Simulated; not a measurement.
# 1T-BiSeBr monolayer in a perpendicular field

Aim: how the 1T-BiSeBr monolayer screens a field along its normal, and what the field does to its bands. A positive field points along +c.

Main program and level: unnamed code; plane-wave DFT, LDA, built-in PAW, in the first sound run; inputs show where later runs differ.

**1. Starting point**

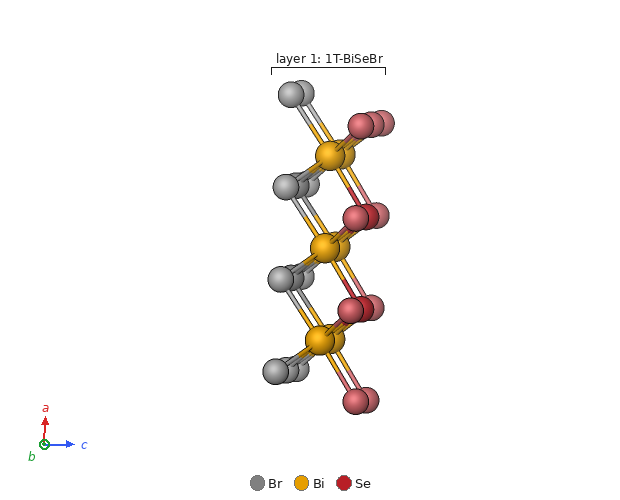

The cell as given, from the side, with the c axis across the page (bromine grey, bismuth orange, selenium red). 2×1×1 cells are drawn. Some periodic images of atoms are drawn too.

The cell holds 3 atoms: 1 Br, 1 Bi and 1 Se. Its edges and angles: a = 4.220 Å, b = 4.220 Å, c = 37.005 Å, α = 90.0°, β = 90.0°, γ = 120.0°. Vacuum lies along c.

**2. Relaxing the slab**

The starting cell is a guess, so the in-plane lattice and the atoms are relaxed first, with the slab cut off from its images along the normal.

Input file input.yaml:

```yaml
crystal:
  lattice:
    - [4.22, 0.0, 0.0]
    - [-2.11, 3.654627204, 0.0]
    - [0.0, 0.0, 37.0051279199]
  atoms:
    - { symbol: Br, position: [0.6666666667, 0.3333333333, 0.4593957907] }
    - { symbol: Bi, position: [0.0, 0.0, 0.501722816] }
    - { symbol: Se, position: [0.3333333333, 0.6666666667, 0.5406042093] }
  periodic: [true, true, false]
kpoints:
  mp_grid: { grid: [12, 12, 1] }
hamiltonian:
  xc: lda
scf:
  occupations: { method: fermi_dirac, width: 0.05 }
  convergence: { dr2_threshold: 1.0e-09 }
relax:
  f_tol: 0.004
  max_steps: 90
  cell: {}
output:
  write_potential: true
  write_density: true
  volumetric_format: npy
```

Started as:

```
dft run input.yaml --threads 4 --pin off --max-ram 6144MiB --backend cpu --events-out ev --progress --plain --runs-dir out
```

Numbers of over 12 decimals in the logs are rounded to 6 here.

What it wrote:

```text
Warning: relax.cell: scf.convergence.dr2_threshold = 1e-9 eV is looser than the 1.77374832426e-10 eV advised for a relaxation that steers and ends on the stress (1e-10 eV for each atom of the cell: 3, times the square of relax.cell.stress_2d_tol = 0.05 N/m over 13.0 Å (the atoms' height at the walk's start and 5 Å past either face), 3.845e-2 GPa, over a crystal's default 0.05). What an SCF threshold leaves in a stress goes as its square root, and in the free energy as the threshold itself, and one threshold admits the most on a small cell: [figures from the program's tests cut] Set scf.convergence.dr2_threshold to 1.77374832426e-10 eV or tighter. [rest of the remark cut]
Engine: dft, x86_64-unknown-linux-gnu
Pseudopotentials: kind: paw
Pseudopotential: Br, paw, valence charge 7, recommended cutoff 420 eV (normal), Br.paw
Pseudopotential: Bi, paw, valence charge 15, recommended cutoff 420 eV (normal), Bi.paw
Pseudopotential: Se, paw, valence charge 16, recommended cutoff 420 eV (normal), Se.paw
Functional definition: SPW92
  exchange = slater_x
  correlation = pw_c
Crystal: 3 atoms, lattice volume = 570.713 Å³
Basis set: ecut = 420 eV, 11049 PW (Γ)
Bands: 23, of which v1, the nominal top of the filled ones, is band 19 counted from 1 (18 counted from 0)
Symmetry: 6 space group operations
Space group: P3m1 (ITA 156), of the structure as read, at distance tolerance 8.3e-5 Å
k-points: 19 of 144 (time reversal used)
Non-local potential: Br, projectors of the file, l = 0: 2, l = 1: 2, l = 2: 2
Non-local potential: Bi, projectors of the file, l = 0: 2, l = 1: 2, l = 2: 2, l = 3: 2
Non-local potential: Se, projectors of the file, l = 0: 2, l = 1: 2, l = 2: 3, l = 3: 1
PAW form: soft (Blöchl's): semilocal exchange-correlation on the pseudo side does not see the compensation charge
PAW frozen core: Br, regenerated for the run's functional, and the local potential with it (the file was generated under x = pbe(κ = 0.804, μ = 0.219515), c = pbe(β = 0.066725))
PAW frozen core: Bi, regenerated for the run's functional, and the local potential with it (the file was generated under x = pbe(κ = 0.804, μ = 0.219515), c = pbe(β = 0.066725))
PAW frozen core: Se, regenerated for the run's functional, and the local potential with it (the file was generated under x = pbe(κ = 0.804, μ = 0.219515), c = pbe(β = 0.066725))
PAW one-centre angular grid: Br, 110 points (default); XC on 64 Gauss nodes
PAW one-centre angular grid: Bi, 590 points (default); XC on 64 Gauss nodes
PAW one-centre angular grid: Se, 590 points (default); XC on 64 Gauss nodes
Initial density: superposition of atomic densities (neutral atoms: chi_scale 0, normalization atom), corrected by the library's trained network
Initial wavefunctions: pseudopotential atomic-orbital guess
Functional: x = slater, c = lda
SCF iter   1: F=—  HF=-20164.201301 eV  |F-HF|=—  |Δ(HF+E_count)|=         —  Δρ=1.84e-3  dr2=2.60e-2  ethr=1.77e-3  ⟨swp⟩=16.6  Hψ=3591  notcnv=0
preconditioner: auto → Resta (q_TF=auto, 1.737 Å⁻¹)  ε∞=1.5  [insulator: Δε(μ)=1.004 eV  Ē_g=9.604 eV  σ=0.050 eV  W_gap=1.00  n_scr=38 (ndim 8)  ℏωp=6.6 eV  f_vac=0.816  D(μ)=0.00/eV (n_scr^D=0)  ε∞_Penn≈1.5  vacuum switching on, ρ_ref=6.7e-3 e/Å³]
SCF iter   2: F=—  HF=-20164.195588 eV  |F-HF|=—  |Δ(HF+E_count)|=   5.71e-3  Δρ=8.64e-4  dr2=2.77e-3  ethr=6.83e-5  ⟨swp⟩=3.2  Hψ=1027  notcnv=0
SCF iter   3: F=—  HF=-20164.195740 eV  |F-HF|=—  |Δ(HF+E_count)|=   1.52e-4  Δρ=3.86e-4  dr2=2.63e-3  ethr=7.29e-6  ⟨swp⟩=3.0  Hψ=833  notcnv=0
SCF iter   4: F=—  HF=-20164.196154 eV  |F-HF|=—  |Δ(HF+E_count)|=   4.14e-4  Δρ=3.57e-4  dr2=5.92e-3  ethr=6.91e-6  ⟨swp⟩=3.3  Hψ=736  notcnv=0
SCF iter   5: F=—  HF=-20164.195653 eV  |F-HF|=—  |Δ(HF+E_count)|=   5.01e-4  Δρ=1.51e-4  dr2=9.22e-4  ethr=6.91e-6  ⟨swp⟩=1.5  Hψ=462  notcnv=0
SCF iter   6: F=—  HF=-20164.195586 eV  |F-HF|=—  |Δ(HF+E_count)|=   6.69e-5  Δρ=2.90e-5  dr2=2.20e-5  ethr=2.43e-6  ⟨swp⟩=1.7  Hψ=488  notcnv=0
SCF iter   7: F=—  HF=-20164.195588 eV  |F-HF|=—  |Δ(HF+E_count)|=   2.12e-6  Δρ=1.14e-5  dr2=9.98e-7  ethr=5.78e-8  ⟨swp⟩=3.0  Hψ=776  notcnv=0
SCF iter   8: F=—  HF=-20164.195399 eV  |F-HF|=—  |Δ(HF+E_count)|=   1.90e-4  Δρ=8.12e-6  dr2=7.77e-7  ethr=2.63e-9  ⟨swp⟩=3.6  Hψ=1045  notcnv=0
SCF iter   9: F=—  HF=-20164.195398 eV  |F-HF|=—  |Δ(HF+E_count)|=   1.47e-7  Δρ=4.80e-6  dr2=2.88e-7  ethr=2.04e-9  ⟨swp⟩=2.2  Hψ=657  notcnv=0
SCF iter  10: F=—  HF=-20164.195398 eV  |F-HF|=—  |Δ(HF+E_count)|=   6.07e-8  Δρ=1.15e-6  dr2=1.96e-8  ethr=7.57e-10  ⟨swp⟩=2.4  Hψ=711  notcnv=0
SCF iter  11: F=-20164.195398 eV  HF=-20164.195398 eV  |F-HF|=5.24e-10  |Δ(HF+E_count)|=   4.00e-9  Δρ=2.38e-7  dr2=6.61e-10  ethr=2.63e-12  ⟨swp⟩=10.9  Hψ=3962  notcnv=0
SCF 1 converged in 11 iterations: F = -20164.195398 eV  dr2 = 6.61e-10
  greatest PAW one-centre occupation: 1.000 electrons in one spin orbital (limit 2), on the Se atom at site 2 (counted from 0), in its partial waves of l = 2
relax step   1: F+E_penalty+E_count = -20164.19539830 eV  Δ(F+E_penalty+E_count) = +0.000e0 eV  max|allowed force component| = 1.081e0 eV/Å  Δτ_max = 0.0000 Å  P = +0.463 N/m  Ω = 570.713 Å³  fix = [c, alpha, beta]  reactions: c +0.000 N/m  (11 SCF iters, accepted)
Crystal: 3 atoms, lattice volume = 567.347 Å³
Basis set: ecut = 420 eV, 10953 PW (Γ)
Initial density: handed on by an earlier stage of this run
Initial wavefunctions: those handed on with the density
iter 1 solved again at ethr=7.37e-4 eV; its pass at ethr=3.10e-3 eV (dr2=2.80e-1 eV) is discarded
SCF iter   1: F=—  HF=-20164.369824 eV  |F-HF|=—  |Δ(HF+E_count)|=         —  Δρ=2.38e-3  dr2=3.02e-1  ethr=7.37e-4  ⟨swp⟩=2.0  Hψ=3010  notcnv=0
eigensolver tolerance schedule calibrated: the retry pair's looser diagonalisation under-reported the residual by θ = 0.07 (0.12/decade); ethr = c·dr2/N_el runs at the constant in force after the calibration composes with the one it found (an armed cap, an earlier calibration), c = 7.3e-2
preconditioner: auto → Resta (q_TF=auto, 1.739 Å⁻¹)  ε∞=1.5  [insulator: Δε(μ)=1.212 eV  Ē_g=9.327 eV  σ=0.050 eV  W_gap=1.00  n_scr=38 (ndim 8)  ℏωp=6.6 eV  f_vac=0.807  D(μ)=0.00/eV (n_scr^D=0)  ε∞_Penn≈1.5  vacuum switching on, ρ_ref=6.3e-3 e/Å³]
SCF iter   2: F=—  HF=-20164.486635 eV  |F-HF|=—  |Δ(HF+E_count)|=   1.17e-1  Δρ=5.47e-3  dr2=1.63e0  ethr=5.77e-4  ⟨swp⟩=6.3  Hψ=1386  notcnv=0  recentre
SCF iter   3: F=—  HF=-20164.334214 eV  |F-HF|=—  |Δ(HF+E_count)|=   1.52e-1  Δρ=1.15e-3  dr2=3.25e-2  ethr=5.77e-4  ⟨swp⟩=5.3  Hψ=1038  notcnv=0  defer=1
[...]
SCF iter   3: F=—  HF=-20164.362150 eV  |F-HF|=—  |Δ(HF+E_count)|=   1.30e-3  Δρ=3.11e-4  dr2=1.74e-3  ethr=1.05e-5  ⟨swp⟩=2.8  Hψ=662  notcnv=0
SCF iter   4: F=—  HF=-20164.361907 eV  |F-HF|=—  |Δ(HF+E_count)|=   2.43e-4  Δρ=1.87e-4  dr2=2.43e-4  ethr=4.59e-6  ⟨swp⟩=1.7  Hψ=516  notcnv=0
SCF iter   5: F=—  HF=-20164.361837 eV  |F-HF|=—  |Δ(HF+E_count)|=   7.04e-5  Δρ=3.34e-5  dr2=4.73e-6  ethr=6.39e-7  ⟨swp⟩=3.2  Hψ=781  notcnv=0
SCF iter   6: F=—  HF=-20164.361833 eV  |F-HF|=—  |Δ(HF+E_count)|=   3.18e-6  Δρ=8.47e-6  dr2=4.58e-7  ethr=1.24e-8  ⟨swp⟩=3.4  Hψ=970  notcnv=0
SCF iter   7: F=—  HF=-20164.361637 eV  |F-HF|=—  |Δ(HF+E_count)|=   1.96e-4  Δρ=2.08e-6  dr2=3.79e-8  ethr=1.21e-9  ⟨swp⟩=3.3  Hψ=778  notcnv=0
SCF iter   8: F=—  HF=-20164.361637 eV  |F-HF|=—  |Δ(HF+E_count)|=   4.51e-9  Δρ=9.29e-7  dr2=4.41e-9  ethr=9.97e-11  ⟨swp⟩=3.2  Hψ=757  notcnv=0
SCF iter   9: F=-20164.361637 eV  HF=-20164.361637 eV  |F-HF|=4.18e-10  |Δ(HF+E_count)|=   1.63e-9  Δρ=2.85e-7  dr2=2.71e-10  ethr=2.63e-12  ⟨swp⟩=12.4  Hψ=3480  notcnv=0
SCF 3 converged in 9 iterations: F = -20164.361637 eV  dr2 = 2.71e-10
relax step   3: F+E_penalty+E_count = -20164.36163735 eV  Δ(F+E_penalty+E_count) = -3.271e-2 eV  max|allowed force component| = 6.190e-2 eV/Å  Δτ_max = 0.0278 Å  P = -0.989 N/m  Ω = 551.284 Å³  energy of the carried Pulay correction = +5.572e-4 eV  fix = [c, alpha, beta]  reactions: c -0.000 N/m  (9 SCF iters, accepted)
[...]
relax step   4: F+E_penalty+E_count = -20164.37841996 eV  Δ(F+E_penalty+E_count) = -1.678e-2 eV  max|allowed force component| = 1.132e-1 eV/Å  Δτ_max = 0.0367 Å  P = +0.256 N/m  Ω = 526.108 Å³  energy of the carried Pulay correction = +1.309e-3 eV  fix = [c, alpha, beta]  reactions: c +0.000 N/m  (10 SCF iters, accepted)
[...]
relax step   5: F+E_penalty+E_count = -20164.37897459 eV  Δ(F+E_penalty+E_count) = -5.546e-4 eV  max|allowed force component| = 9.486e-2 eV/Å  Δτ_max = 0.0126 Å  P = -0.048 N/m  Ω = 528.004 Å³  energy of the carried Pulay correction = +1.251e-3 eV  fix = [c, alpha, beta]  reactions: c -0.000 N/m  (8 SCF iters, accepted)
[...]
relax step   6: F+E_penalty+E_count = -20164.37946926 eV  Δ(F+E_penalty+E_count) = -4.947e-4 eV  max|allowed force component| = 2.351e-4 eV/Å  Δτ_max = 0.0087 Å  P = -0.006 N/m  Ω = 529.024 Å³  energy of the carried Pulay correction = +1.220e-3 eV  fix = [c, alpha, beta]  reactions: c -0.000 N/m  (8 SCF iters, accepted)
Initial wavefunctions: pseudopotential atomic-orbital guess (no wavefunctions were taken with the density)
iter 1 solved again at ethr=1.28e-6 eV; its pass at ethr=3.10e-3 eV (dr2=4.86e-4 eV) is discarded
SCF iter   1: F=—  HF=-20164.378311 eV  |F-HF|=—  |Δ(HF+E_count)|=         —  Δρ=3.37e-5  dr2=9.50e-7  ethr=1.28e-6  ⟨swp⟩=5.5  Hψ=5225  notcnv=0
eigensolver tolerance schedule: the retry pair's looser diagonalisation over-reported the residual by 510.96 of it (diagonalisation noise at 0.27 of the residual, at the tolerance the schedule requests for it); recorded, not acted on — ethr = c·dr2/N_el stays at c = 1.0e-1
preconditioner: auto → Resta (q_TF=auto, 1.759 Å⁻¹)  ε∞=1.5  [insulator: Δε(μ)=1.505 eV  Ē_g=9.417 eV  σ=0.050 eV  W_gap=1.00  n_scr=20 (ndim 8)  ℏωp=6.8 eV  f_vac=0.803  D(μ)=0.00/eV (n_scr^D=0)  ε∞_Penn≈1.5  vacuum switching on, ρ_ref=6.4e-3 e/Å³]
SCF iter   2: F=—  HF=-20164.378289 eV  |F-HF|=—  |Δ(HF+E_count)|=   2.14e-5  Δρ=1.71e-5  dr2=2.72e-7  ethr=2.50e-9  ⟨swp⟩=4.5  Hψ=1242  notcnv=0
SCF iter   3: F=—  HF=-20164.378289 eV  |F-HF|=—  |Δ(HF+E_count)|=   1.90e-7  Δρ=4.86e-6  dr2=8.61e-7  ethr=7.16e-10  ⟨swp⟩=3.2  Hψ=796  notcnv=0  recentre
SCF iter   4: F=—  HF=-20164.378289 eV  |F-HF|=—  |Δ(HF+E_count)|=   6.72e-8  Δρ=3.73e-6  dr2=1.68e-7  ethr=7.16e-10  ⟨swp⟩=2.7  Hψ=653  notcnv=0
SCF iter   5: F=—  HF=-20164.378289 eV  |F-HF|=—  |Δ(HF+E_count)|=   9.45e-9  Δρ=9.78e-7  dr2=1.67e-9  ethr=4.41e-10  ⟨swp⟩=1.7  Hψ=495  notcnv=0
SCF iter   6: F=-20164.378289 eV  HF=-20164.378289 eV  |F-HF|=1.46e-11  |Δ(HF+E_count)|=  5.46e-11  Δρ=1.81e-7  dr2=1.02e-10  ethr=2.63e-12  ⟨swp⟩=16.9  Hψ=4092  notcnv=0
SCF 7 converged in 6 iterations: F = -20164.378289 eV  dr2 = 1.02e-10
relax step   7: F+E_penalty+E_count = -20164.37828935 eV  Δ(F+E_penalty+E_count) = +1.180e-3 eV  max|allowed force component| = 4.840e-4 eV/Å  Δτ_max = 0.0000 Å  P = -0.008 N/m  Ω = 529.024 Å³  fix = [c, alpha, beta]  reactions: c -0.000 N/m  stress off target by 7.60e-3 N/m on what of the cell is left free  SCF on the basis re-selected at this cell (its energy is not comparable with the rows above)  (6 SCF iters)
basis re-selected at this cell: Δ(F+E_penalty+E_count) = +1.180e-3 eV, ΔP = -0.002 N/m vs the last step (what re-selecting the basis moved, of the pressure what is left beyond the Pulay correction that the steps carried, after the strain that the cell walked since its last selection, with what the two solves' SCF thresholds leave and, on support functions, any second-order correction that the steps lacked; it is no m [...]
WARN: The output density's exchange-correlation potential varies sharply where the density is thin. Do not read a vacuum level from v_tot or v_xc, or from such a field of the output density. On a cell that repeats whose density bears no net charge and no dipole along the vacuum's axis use v_es (v_loc + v_h of the components); under efield.dipole_correction with no amplitude use v_es + v_field, which holds any externa [...]
SCF converged after 6 iterations
Free energy (F): -20164.378289 eV
Harris-Foulkes:  -20164.378289 eV  (|F-HF|=1.46e-11)
Internal energy: -20164.378289 eV  (E = F + TS)
E sigma→0 (E₀):  -20164.378289 eV
Entropy (-TS):   -0.000000 eV (-0.000 meV/atom)
Fermi energy:    -5.633482 eV
--- Per-component energies (eV) ---
  E_band       = -1030.797837
  E_kinetic    = 554.993457
  E_local      = -74813.215813  (includes V_loc(G=0)·N_el)
  E_nonlocal   = 48.555845
  E_hartree    = 36807.234722
  E_xc         = -515.791277
  E_vxc        = -348.420334  (∫ρ·V_xc dr)
  E_paw        = -14339.841414  (= ΣΔE_a)
  E_vpaw       = -87.178535  (= ΣTr[D̂ρ^β])
  E_aug_tail   = -0.001116  (compensation charges beyond the density's cutoff)
  E_ewald      = 32091.268318
  E_core_change = 2.418989  (= ΣΔE_core)
  E_smearing   = -0.000000  (= −TS)
  E_closure    = -0.000000  (closes the sum)
  Σ components = -20164.378289   (vs F -20164.378289, Δ=0.00e0)
--- Forces (eV/Å), atoms counted from 1 ---
  atom   1  Br     0.00000000    -0.00000000     0.00058837
  atom   2  Bi    -0.00000000    -0.00000000    -0.00012796
  atom   3  Se     0.00000000     0.00000000     0.00060782
  max |Σ_I F_I| component: 1.07e-3 eV/Å
--- 2D stress c σ (N/m, compression-positive) ---
       -0.007598       0.000000      -0.000000
       -0.000000      -0.007598       0.000000
       -0.000000       0.000000      -0.000000
  P = ½ c Tr σ = -0.0076 N/m
--- Band table (eV; the first three rows and the last of 19) ---
  k-point 0: bands = [... 15 lower, -7.9388, -7.1715, -7.1715, -6.8733, -4.9489, -3.5321, -3.5321, -0.6796]
  k-point 1: bands = [... 15 lower, -8.0426, -7.5525, -7.1993, -6.5963, -4.5948, -3.6127, -3.4151, -0.5440]
  k-point 2: bands = [... 15 lower, -8.2983, -7.8437, -7.2741, -6.4788, -4.2334, -3.3213, -3.1417, -0.3550]
  k-point 18: bands = [... 15 lower, -9.8765, -8.0221, -7.7746, -6.9041, -3.1132, -2.6750, -1.9821, 1.1200]
  the weakly bound empty levels are not read free of the cell's end (no_gap_told)
--- Relaxed structure (6 steps of the walk, 6 accepted, 1 SCFs on fresh bases) ---
  F+E_penalty+E_count = -20164.37828935 eV   max|allowed force component| = 4.840e-4 eV/Å   (the final SCF, on the basis selected at the relaxed cell)
  cell:  # Å, volume = 529.0241 Å³
    - [4.062950, 0.0, 0]
    - [-2.031475, 3.518618, 0]
    - [0, 0, 37.0051279199]
  atoms:
    - { symbol: Br, position: [0.666667, 0.333333, 0.452660] }
    - { symbol: Bi, position: [2.4075529691962655e-18, 6.878722769132191e-19, 0.503559] }
    - { symbol: Se, position: [0.333333, 0.666667, 0.545504] }
```

Run time: 23 s. Hardware: 4 threads of Intel Xeon 6975P-C (Granite Rapids), shared host; peak memory 1 GiB.

The steps of the relaxation:

```tsv
step	energy less that of the first step (eV)	largest force component (eV/Å)	volume (Å³)
1	0.0000	1.0814	570.71
2	-0.1335	0.1380	567.35
3	-0.1662	0.0619	551.28
4	-0.1830	0.1132	526.11
5	-0.1836	0.0949	528.00
6	-0.1841	0.0002	529.02
7*	-0.1829	0.0005	529.02
```

Relaxation steps marked * repeat the geometry before them on a plane-wave basis chosen anew for their cell, so energy and pressure can jump there.

The run keeps the 6 symmetry operations that it works with, so distortions that break them were not tested.

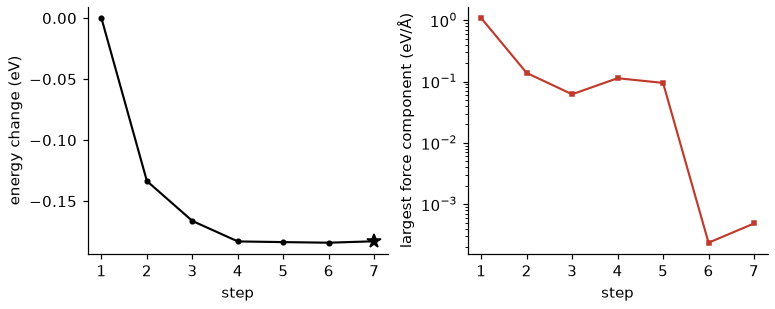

Energy and largest force along the relaxation. Stars mark steps on a basis chosen anew.

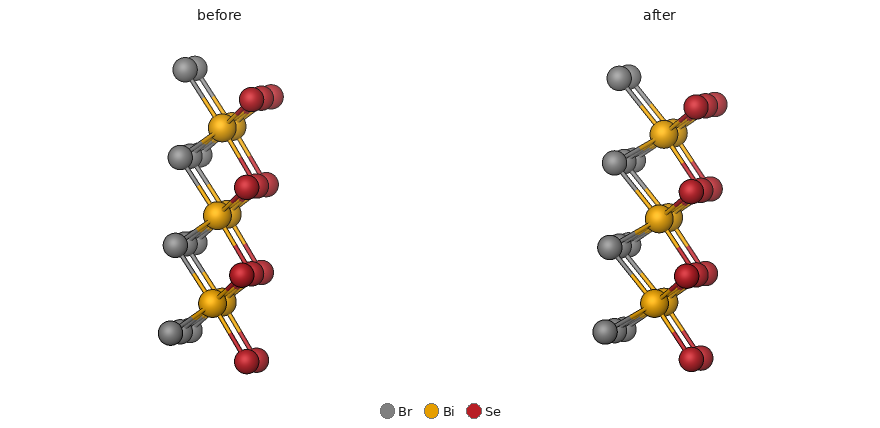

Before and after, at one scale.

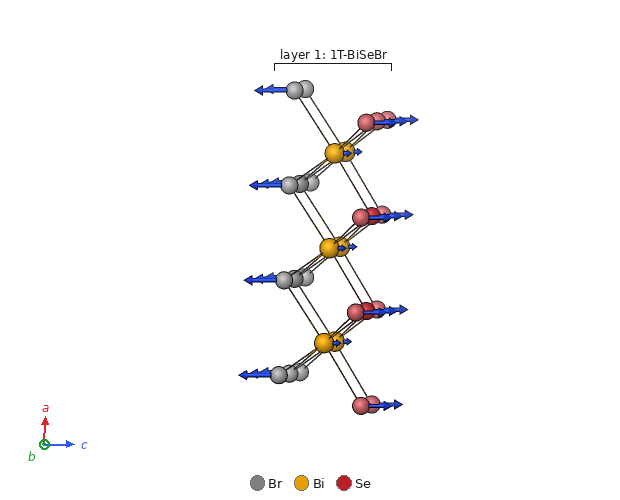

Displacements in the relaxation, exaggerated, measured against the changing cell; the longest in the cell stands for 0.25 Å. 2×1×1 cells are drawn. Some periodic images of atoms are drawn too.

```tsv
cell as run	before	after	change
a (Å)	4.220	4.063	-3.7 %
b (Å)	4.220	4.063	-3.7 %
```

The atoms that moved most (Å, along periodic axes as changes of fractional coordinates times the final cell, across vacuum about the mean position):

```tsv
atom	dx	dy	dz	length
Br1	0.000	0.000	-0.249	0.249
Se3	0.000	0.000	0.181	0.181
Bi2	0.000	0.000	0.068	0.068
```

Final coordinates:

```xyz
3
Lattice="4.0629 0.0000 0.0000 -2.0315 3.5186 0.0000 0.0000 0.0000 37.0051" Properties=species:S:1:pos:R:3
Br    2.0315    1.1729   16.7507
Bi    0.0000    0.0000   18.6342
Se    0.0000    2.3457   20.1865
```

The lattice constant a goes from 4.220 to 4.063 Å.

[end of part 1 of 4]

[Logs are printed without paths, hosts, clocks, repeated set-up lines and the standing remarks that a program may print on its own settings, such as how far it seeks lower states.]

[Hosts, paths, dates, database ids (printed as entryN), source tags and the programs' standing remarks are cut or masked in the printed files.]

[Maps of the electrostatic potential energy from the program leave out the sawtooth potential of an applied field or a dipole correction, so their vacuum need not be flat; planar profiles and work functions include it.]
